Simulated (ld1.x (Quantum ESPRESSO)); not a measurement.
**Pseudopotential generation for C: ultrasoft, LDA (PW92)**

Do these settings give a usable potential? It is generated, then checked for transferability, scattering, ghosts and hardness.

Method: ld1.x (Quantum ESPRESSO) 7.5, LDA (PW92), scalar-relativistic.

### 1 Starting point

The settings as typed:

| Quantity | Value |
| --- | --- |
| element | carbon (C, Z = 6) |
| type | ultrasoft |
| frozen core | [He] |
| valence charge | 4 |
| reference configuration | 2s1 2p3 |
| partial waves | 2s (bound): rcut 0.70, rcutus 1.00 bohr; 2s channel at 2.1 Ry: rcut 0.70, rcutus 1.00 bohr; 2p (bound): rcut 2.48, rcutus 2.94 bohr; 2p channel at 0.25 Ry: rcut 2.48, rcutus 2.94 bohr; 3d channel at 0.45 Ry: rcut 2.42, rcutus 2.64 bohr; 3d channel at 1.85 Ry: rcut 2.42, rcutus 2.64 bohr |
| local potential | all-electron potential smoothed inside 1.58 bohr (lloc = -1) |
| core correction | a·sin(br)/r model core, default radius (core density twice the valence density) |
| augmentation charge | PSQ, inside the norm-conserving radii |

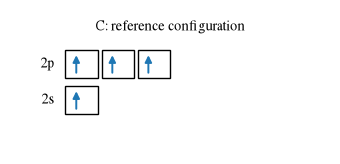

The outer shells as boxes. The arrows follow Hund's rule for the drawing; the calculation itself is spin-unpolarised.

The nodes and maxima of the atom's own shells, from an earlier all-electron run, set the scale for the radii.

All-electron outer shells of the reference configuration (LDA (PW92), scalar-relativistic, ld1.x):

```json
{"shell": "1s", "level (eV)": "-271.64", "outermost node (bohr)": "–", "outermost maximum (bohr)": "0.18"}
{"shell": "2s", "level (eV)": "-14.08", "outermost node (bohr)": "0.38", "outermost maximum (bohr)": "1.22"}
{"shell": "2p", "level (eV)": "-5.82", "outermost node (bohr)": "–", "outermost maximum (bohr)": "1.19"}
```

### 2 Generation

C.in

```
 &input
   title='C', zed=6., rel=1, dft='PW', iswitch=3,
   config='[He] 2s1 2p3 3d-2',
   nld=3, rlderiv=3.20, eminld=-3.0, emaxld=5.0, deld=0.02
 /
 &inputp
   pseudotype=3, tm=.true., lloc=-1, rcloc=1.58,
   nlcc=.true.,
   which_augfun='PSQ', rmatch_augfun_nc=.true.,
   file_pseudopw='C.UPF', file_wfcaegen='ae.wfc', file_wfcncgen='nc.wfc', file_beta='beta', file_chi='chi', file_wfcusgen='us.wfc'
 /
6
2S  1  0   1.00   0.00  0.70  1.00  0.0
2S  1  0   0.00   2.10  0.70  1.00  0.0
2P  2  1   3.00   0.00  2.48  2.94  0.0
2P  2  1   0.00   0.25  2.48  2.94  0.0
3D  3  2  -2.00   0.45  2.42  2.64  0.0
3D  3  2  -2.00   1.85  2.42  2.64  0.0
 &test
   configts(1)='2s1 2p3'
 /
```

On the command line:

```sh
$ ld1.x < C.in > C.out
```

The output, C.out (without the banner and most projector matrices):

```text
     Program LD1 v.7.5
     --------------------------- All-electron run ----------------------------

     C
     scalar relativistic calculation

     atomic number is  6.00
     dft =PW   lsd =0 sic =0 latt =0  beta=0.20 tr2=1.0E-14
     Exchange-correlation= PW
                           (   1   4   0   0   0   0   0)
     mesh =1073 r(mesh) = 100.30751 a.u. xmin = -7.00 dx = 0.01250
     1 Ry =  13.60569312 eV, c = 137.03599908

     n l     nl                  e(Ry)          e(Ha)          e(eV)
     1 0     1S 1( 2.00)       -19.9654        -9.9827      -271.6435
     2 0     2S 1( 1.00)        -1.0348        -0.5174       -14.0790
     2 1     2P 1( 3.00)        -0.4278        -0.2139        -5.8204

     final scf error:  2.2E-15 reached in  21 iterations

     Etot =     -74.275362 Ry,     -37.137681 Ha,   -1010.567786 eV

     Ekin =      73.866849 Ry,      36.933425 Ha,    1005.009682 eV
     Encl =    -173.767629 Ry,     -86.883814 Ha,   -2364.229031 eV
     Eh   =      34.993140 Ry,      17.496570 Ha,     476.105919 eV
     Exc  =      -9.367722 Ry,      -4.683861 Ha,    -127.454355 eV

     normalization and overlap integrals

     s(1S/1S) =  1.000000  <r> =   0.2725  <r2> =    0.1006  r(max) =   0.1752
     s(2S/2S) =  1.000000  <r> =   1.5760  <r2> =    3.0101  r(max) =   1.2162
     s(2P/2P) =  1.000000  <r> =   1.7730  <r2> =    4.1127  r(max) =   1.1862

     ------------------------ End of All-electron run ------------------------

     --------------------- Generating US pseudopotential ---------------------

      Generating local potential from pseudized AE potential:
      Matching radius rcloc =   1.5800

      Local pseudo, rcloc= 1.581 Estimated cut-off energy=     9.66 Ry

      Computing core charge for nlcc:

       r > 0.50 : true rho core
       r < 0.50 : rho core = a sin(br)/r    a=   5.12  b=   5.17

      Integrated core pseudo-charge :   0.71
      Wfc-us  2S rcutus= 1.008  Estimated cut-off energy=    41.85 Ry
      Wfc-us  2S rcutus= 1.008  Estimated cut-off energy=    46.88 Ry
      Wfc-us  2P rcutus= 2.954  Estimated cut-off energy=     9.31 Ry
      Wfc-us  2P rcutus= 2.954  Estimated cut-off energy=    18.17 Ry
      Wfc-us  3D rcutus= 2.673  Estimated cut-off energy=    14.68 Ry
      Wfc-us  3D rcutus= 2.673  Estimated cut-off energy=    17.28 Ry

     Q pseudized with Bessel functions
     Expected ecutrho=     597.7364 due to l1=  0   l2=  1

     ------------------- End of pseudopotential generation -------------------

     [... the all-electron block is printed once more ...]


     Computing logarithmic derivative in   3.20435
     Computing logarithmic derivative in   3.20435
     Computing the partial wave expansion
     R is outside the sphere for l=    0 j= 0.00
     R is outside the sphere for l=    0 j= 0.00
     R is outside the sphere for l=    1 j= 0.00
     R is outside the sphere for l=    1 j= 0.00
     R is outside the sphere for l=    2 j= 0.00
     R is outside the sphere for l=    2 j= 0.00

     ---------------------- Testing the pseudopotential ----------------------

     C
     scalar relativistic calculation

     atomic number is  6.00   valence charge is  4.00
     dft =PW   lsd =0 sic =0 latt =0  beta=0.20 tr2=1.0E-14
     mesh =1073 r(mesh) = 100.30751 xmin = -7.00 dx = 0.01250

     n l     nl             e AE (Ry)        e PS (Ry)    De AE-PS (Ry)
     1 0     2S   1( 1.00)       -1.03478       -1.03479        0.00000
     2 1     2P   1( 3.00)       -0.42779       -0.42779        0.00000

     eps = 8.1E-16  iter =  3

     Etot =     -74.275362 Ry,     -37.137681 Ha,   -1010.567786 eV
     Etotps =   -11.134047 Ry,      -5.567023 Ha,    -151.486424 eV

     Ekin =       2.833626 Ry,       1.416813 Ha,      38.553452 eV
     Encl =     -22.005315 Ry,     -11.002657 Ha,    -299.397562 eV
     Ehrt =       8.528695 Ry,       4.264347 Ha,     116.038803 eV
     Ecxc =      -3.960731 Ry,      -1.980365 Ha,     -53.888485 eV
     (Ecc =      -1.033196 Ry,      -0.516598 Ha,     -14.057343 eV)
     Epseu=       3.469677 Ry,       1.734839 Ha,      47.207367 eV

     ---------------------- End of pseudopotential test ----------------------
```

Run time: 1.3 s. Hardware: 1 thread of Neoverse-V1, shared host. (Generation and the later configuration tests together.)

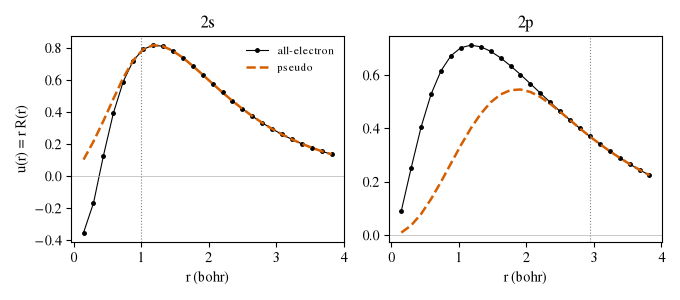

All-electron and pseudo partial waves (2s, 2p), with the matching radii dotted. The curves join 26 sampled radii.

### 3 Testing the new file in other configurations

C.test.in

```
 &input
   title='C', zed=6., rel=1, dft='PW', iswitch=2,
   config='[He] 2s1 2p3 3d-2'
 /
 &test
   file_pseudo='C.UPF', nconf=10,
   configts(1)='2s1 2p3',
   configts(2)='2s2 2p2',
   configts(3)='2s2 2p1',
   configts(4)='2s2 2p0',
   configts(5)='2s2 2p2.3',
   configts(6)='2s0 2p4',
   configts(7)='2s1 2p2',
   configts(8)='2s2 2p1.5',
   configts(9)='2s1 2p3', lsdts(9)=1,
   configts(10)='2s2 2p2', lsdts(10)=1
 /
```

On the command line:

```sh
$ ld1.x < C.test.in > C.test.out
```

C.test.out, the pseudopotential blocks, each with the warnings that came before it:

```text
     ---------------------- Testing the pseudopotential ----------------------

     C
     scalar relativistic calculation

     atomic number is  6.00   valence charge is  4.00
     dft =PW   lsd =0 sic =0 latt =0  beta=0.20 tr2=1.0E-14
     mesh =1073 r(mesh) = 100.30751 xmin = -7.00 dx = 0.01250

     n l     nl             e AE (Ry)        e PS (Ry)    De AE-PS (Ry)
     1 0     2S   1( 1.00)       -1.03478       -1.03479        0.00000
     2 1     2P   1( 3.00)       -0.42779       -0.42779        0.00000

     eps = 8.1E-16  iter =  3

     Etot =     -74.275362 Ry,     -37.137681 Ha,   -1010.567786 eV
     Etotps =   -11.134047 Ry,      -5.567023 Ha,    -151.486424 eV

     Ekin =       2.833626 Ry,       1.416813 Ha,      38.553452 eV
     Encl =     -22.005315 Ry,     -11.002657 Ha,    -299.397562 eV
     Ehrt =       8.528695 Ry,       4.264347 Ha,     116.038803 eV
     Ecxc =      -3.960731 Ry,      -1.980365 Ha,     -53.888485 eV
     (Ecc =      -1.033196 Ry,      -0.516598 Ha,     -14.057343 eV)
     Epseu=       3.469677 Ry,       1.734839 Ha,      47.207367 eV

     ---------------------- End of pseudopotential test ----------------------

     ---------------------- Testing the pseudopotential ----------------------

     C
     [...]
     n l     nl             e AE (Ry)        e PS (Ry)    De AE-PS (Ry)
     1 0     2S   1( 2.00)       -1.00247       -1.00131       -0.00116
     2 1     2P   1( 2.00)       -0.39806       -0.39607       -0.00199

     eps = 3.7E-15  iter =  7

     Etot =     -74.881076 Ry,     -37.440538 Ha,   -1018.808934 eV
     Etotps =   -11.740201 Ry,      -5.870101 Ha,    -159.733573 eV
     dEtot_ae =      -0.605713 Ry
     dEtot_ps =      -0.606154 Ry,   Delta E=       0.000441 Ry

     [...]
     ---------------------- End of pseudopotential test ----------------------

     ---------------------- Testing the pseudopotential ----------------------

     C
     [...]
     n l     nl             e AE (Ry)        e PS (Ry)    De AE-PS (Ry)
     1 0     2S   1( 2.00)       -1.88185       -1.88172       -0.00012
     2 1     2P   1( 1.00)       -1.25831       -1.25133       -0.00699  !

     eps = 9.3E-15  iter =  9

     Etot =     -74.073714 Ry,     -37.036857 Ha,   -1007.824220 eV
     Etotps =   -10.937276 Ry,      -5.468638 Ha,    -148.809222 eV
     dEtot_ae =       0.201648 Ry
     dEtot_ps =       0.196771 Ry,   Delta E=       0.004878 Ry

     [...]
     ---------------------- End of pseudopotential test ----------------------

     Warning: n=2, l=1 expected 0 nodes, found 1
     ---------------------- Testing the pseudopotential ----------------------

     C
     [...]
     n l     nl             e AE (Ry)        e PS (Ry)    De AE-PS (Ry)
     1 0     2S   1( 2.00)       -2.95242       -2.93552       -0.01689  !
     2 1     2P   1( 0.00)       -2.34068       -2.28916       -0.05152  !

     eps = 6.6E-15  iter = 12

     Etot =     -72.290755 Ry,     -36.145377 Ha,    -983.565825 eV
     Etotps =    -9.176465 Ry,      -4.588232 Ha,    -124.852164 eV
     dEtot_ae =       1.984608 Ry
     dEtot_ps =       1.957582 Ry,   Delta E=       0.027026 Ry

     [...]
     ---------------------- End of pseudopotential test ----------------------

     ---------------------- Testing the pseudopotential ----------------------

     C
     [...]
     n l     nl             e AE (Ry)        e PS (Ry)    De AE-PS (Ry)
     1 0     2S   1( 2.00)       -0.78792       -0.78833        0.00041
     2 1     2P   1( 2.30)       -0.19375       -0.19386        0.00011

     eps = 9.1E-15  iter =  9

     Etot =     -74.969109 Ry,     -37.484554 Ha,   -1020.006685 eV
     Etotps =   -11.827958 Ry,      -5.913979 Ha,    -160.927566 eV
     dEtot_ae =      -0.693746 Ry
     dEtot_ps =      -0.693911 Ry,   Delta E=       0.000165 Ry

     [...]
     ---------------------- End of pseudopotential test ----------------------

     ---------------------- Testing the pseudopotential ----------------------

     C
     [...]
     n l     nl             e AE (Ry)        e PS (Ry)    De AE-PS (Ry)
     1 0     2S   1( 0.00)       -1.06371       -1.06410        0.00039
     2 1     2P   1( 4.00)       -0.45430       -0.45570        0.00140

     eps = 8.7E-15  iter =  8

     Etot =     -73.667150 Ry,     -36.833575 Ha,   -1002.292641 eV
     Etotps =   -10.526322 Ry,      -5.263161 Ha,    -143.217912 eV
     dEtot_ae =       0.608212 Ry
     dEtot_ps =       0.607724 Ry,   Delta E=       0.000487 Ry

     [...]
     ---------------------- End of pseudopotential test ----------------------

     ---------------------- Testing the pseudopotential ----------------------

     C
     [...]
     n l     nl             e AE (Ry)        e PS (Ry)    De AE-PS (Ry)
     1 0     2S   1( 1.00)       -1.88838       -1.89776        0.00938  !
     2 1     2P   1( 2.00)       -1.26344       -1.26801        0.00457

     eps = 2.2E-16  iter = 11

     Etot =     -73.449483 Ry,     -36.724742 Ha,    -999.331131 eV
     Etotps =   -10.307204 Ry,      -5.153602 Ha,    -140.236650 eV
     dEtot_ae =       0.825879 Ry
     dEtot_ps =       0.826843 Ry,   Delta E=      -0.000964 Ry

     [...]
     ---------------------- End of pseudopotential test ----------------------

     ---------------------- Testing the pseudopotential ----------------------

     C
     [...]
     n l     nl             e AE (Ry)        e PS (Ry)    De AE-PS (Ry)
     1 0     2S   1( 2.00)       -1.41443       -1.41256       -0.00186
     2 1     2P   1( 1.50)       -0.79702       -0.79252       -0.00451

     eps = 9.2E-16  iter =  7

     Etot =     -74.585112 Ry,     -37.292556 Ha,   -1014.782147 eV
     Etotps =   -11.445940 Ry,      -5.722970 Ha,    -155.729953 eV
     dEtot_ae =      -0.309750 Ry
     dEtot_ps =      -0.311894 Ry,   Delta E=       0.002144 Ry

     [...]
     ---------------------- End of pseudopotential test ----------------------

     ---------------------- Testing the pseudopotential ----------------------

     C
     [...]
     n l     nl             e AE (Ry)        e PS (Ry)    De AE-PS (Ry)
     1 0     2S   1( 1.00)       -1.12196       -1.12239        0.00042
     2 1     2P   1( 3.00)       -0.50633       -0.50485       -0.00148
     1 0     2S   2( 0.00)       -0.57887       -0.57749       -0.00138
     2 1     2P   2( 0.00)       -0.05891       -0.06037        0.00146

     eps = 3.5E-17  iter =  9

     Etot =     -74.671424 Ry,     -37.335712 Ha,   -1015.956485 eV
     Etotps =   -11.528148 Ry,      -5.764074 Ha,    -156.848446 eV
     dEtot_ae =      -0.396062 Ry
     dEtot_ps =      -0.394101 Ry,   Delta E=      -0.001961 Ry

     [...]
     ---------------------- End of pseudopotential test ----------------------

     ---------------------- Testing the pseudopotential ----------------------

     C
     [...]
     n l     nl             e AE (Ry)        e PS (Ry)    De AE-PS (Ry)
     1 0     2S   1( 1.00)       -1.06271       -1.06251       -0.00020
     2 1     2P   1( 2.00)       -0.45418       -0.45116       -0.00302
     1 0     2S   2( 1.00)       -0.87160       -0.87022       -0.00138
     2 1     2P   2( 0.00)       -0.27906       -0.27972        0.00066

     eps = 9.9E-15  iter = 11

     Etot =     -74.968822 Ry,     -37.484411 Ha,   -1020.002787 eV
     Etotps =   -11.826063 Ry,      -5.913031 Ha,    -160.901783 eV
     dEtot_ae =      -0.693460 Ry
     dEtot_ps =      -0.692016 Ry,   Delta E=      -0.001444 Ry

     [...]
     ---------------------- End of pseudopotential test ----------------------
```

Excitation and ionisation energies from 2s1 2p3, with the error of the potential. Spin-polarised rows fill open shells by Hund's rule and count from the unpolarised reference. A star marks tests that logged a warning.

```csv
valence configuration,charge,ΔE all-electron (eV),error AE − PS (meV)
2s2 2p2,0,-8.241,+6.0
2s2 2p1,+1,2.744,+66
2s2 2p0 *,+2,27.002,+368
2s2 2p2.3,-0.3,-9.439,+2.2
2s0 2p4,0,8.275,+6.6
2s1 2p2,+1,11.237,-13
2s2 2p1.5,+0.5,-4.214,+29
2s1 2p3 (spin-polarised),0,-5.389,-27
2s2 2p2 (spin-polarised),0,-9.435,-20
```

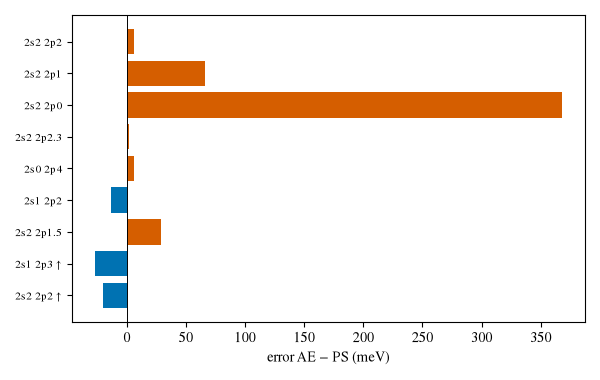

Error of the potential in each test configuration; ↑ marks spin-polarised tests.

### 4 Does it scatter like the atom?

Taken from the files of the generation run. The phase is arctan(r·u′/u) with u = r·R, unwrapped, with energies in Ry. A pole is an energy at which the radial function vanishes at the test radius. The pseudo phase is shifted by a multiple of π to meet the all-electron one at the reference energy. Levels narrower than the energy grid can be missing from the poles. Left out: p, where the overlap operator is not positive , so their phases aren't trusted. The last column is the largest difference on the grid between −1 and +1 Ry.

| channel | radius (bohr) | reference (Ry) | poles AE | poles PS | window around the reference with phases within 0.05 rad (Ry) | largest difference near zero (rad) |
| --- | --- | --- | --- | --- | --- | --- |
| s | 3.20 | -1.03 | -0.92, 2.63 | -0.92, 2.63 | the whole range | 0.000 |
| d | 3.20 | 0.45 | 2.03 | 2.03, 3.54 | below 3.3 | 0.000 |

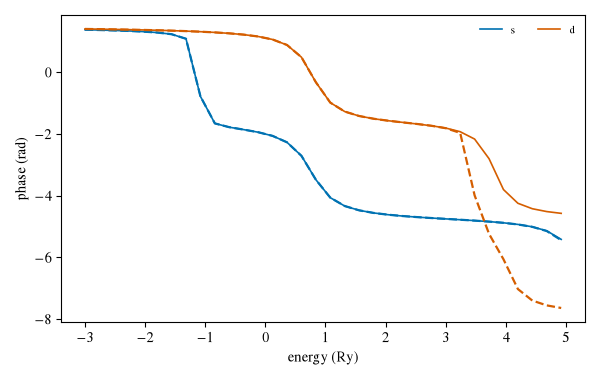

Phases by channel: all-electron solid, pseudo dashed.

### 5 Cutoff and ghost test in a Bessel basis

This step uses the generator's waves and projectors in a separate script. Basis: spherical Bessel functions vanishing at 20 bohr, q² up to the cutoff; potential fixed at the reference.

No cutoffs are read. The overlap operator is not positive in p (lowest eigenvalue -0.071), so the test is not defined there. The ghost test is not conclusive.

### 6 Outcome

```
                                                quantity                                               value
                                                 cutoffs                                      not determined
                                            bound ghosts                                      not determined
         largest test error (AE − PS), unpolarised tests  +368 meV, for 2s2 2p0 (this test logged a warning)
largest phase difference near zero energy, channels read                                           0.000 rad
         lowest eigenvalue of the overlap (Bessel basis)                                          -0.071 (p)
               density cutoff estimated by the generator                                              598 Ry
```

**Reading.** The overlap operator is not positive definite in p, so a plane-wave run would break down once the basis is large enough. The worst unpolarised test, 2s2 2p0, is off by 368 meV on 27.0 eV; by total energies transferability rates as poor. No cutoffs are read. Ghosts could not be judged. Near zero energy the phases of the channels with partial waves that could be evaluated agree within 0.001 rad. These are tests on the free atom; a crystal test is still owed.
